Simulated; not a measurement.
```xyz
18
Lattice="5.1579 0.0000 0.0000 -2.5789 4.4669 0.0000 0.0000 0.0000 16.5360" Properties=species:S:1:pos:R:3 pbc="T T T"
Al    2.5790    1.4889    2.9677
Al    0.0000    2.9779    8.4798
Al    0.0000    0.0000   13.9918
Al    0.0000    0.0000    2.5442
Al    2.5790    1.4889    8.0562
Al    0.0000    2.9779   13.5683
Al    0.0000    2.9779    2.7561
Al    0.0000    0.0000    8.2680
Al    2.5790    1.4889   13.7800
Sb    0.0000    0.0000    5.4564
Sb    2.5790    1.4889   10.9684
Sb    0.0000    2.9779   16.4803
Sb    2.5790    1.4889    0.0557
Sb    0.0000    2.9779    5.5677
Sb    0.0000    0.0000   11.0796
P     0.0000    0.0000    0.0000
P     2.5790    1.4889    5.5120
P     0.0000    2.9779   11.0241
```

Space group R-3m; a structure generated by program, which may or may not match a known phase.

These are results of DFT PBE, scalar-relativistic, plane waves, PAW, not measurements.

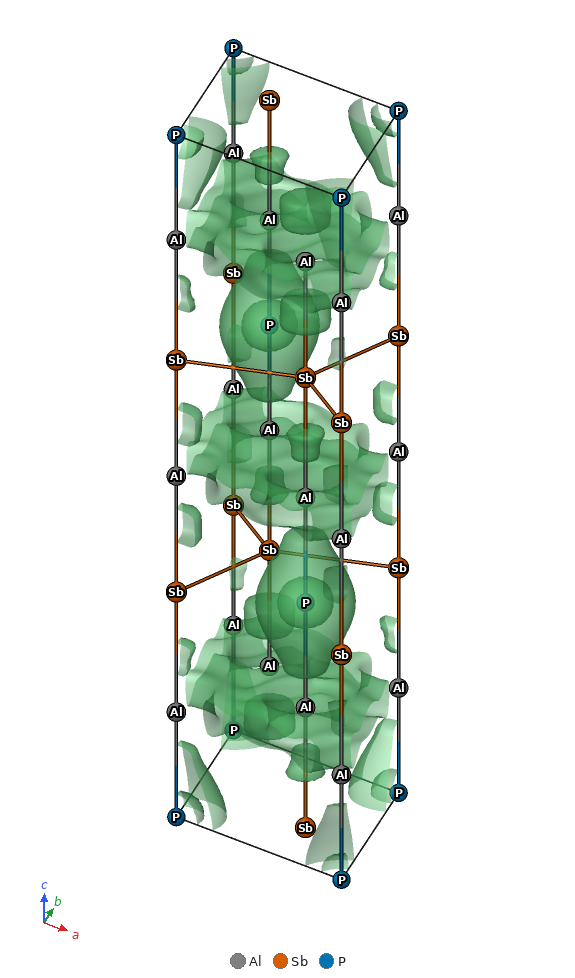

Al3Sb2P. Isosurface of the ELF at 0.65 (green), seen at an oblique angle. Core shells and regions of very low density are left out. Sticks mark near contacts.

Core electrons are frozen (PAW), and the valence fields are smoothed inside the atomic spheres.

### Describe the localisation domains.

The surface consists of twelve regions between bonded Al–Sb atoms, three regions on P in which the atom's valence shell and bonds are merged and sheets that run through the cell in two directions, counted in one cell of 18 atoms. Any copies at cell faces, edges or corners count once.

Values along some short contacts:
Al–P (2.54 Å): the ELF peaks at about 0.90 in the valence shell of P, 0.8 Å from its nucleus, and is about 0.85 at the midpoint. Al–Sb (2.81 Å): the ELF is about 0.80 at the midpoint.

Timing: the PBE cell relaxation behind this (6 atoms in its input) took 6.9 min on one thread of AMD EPYC (Zen 3), with a peak memory of 0.82 GiB. The command was `dft run input.yaml --threads 1 --pin off --max-ram 2560MiB --backend cpu --events-out ev --progress --plain --runs-dir out`. The host was shared, and the program was a development build.
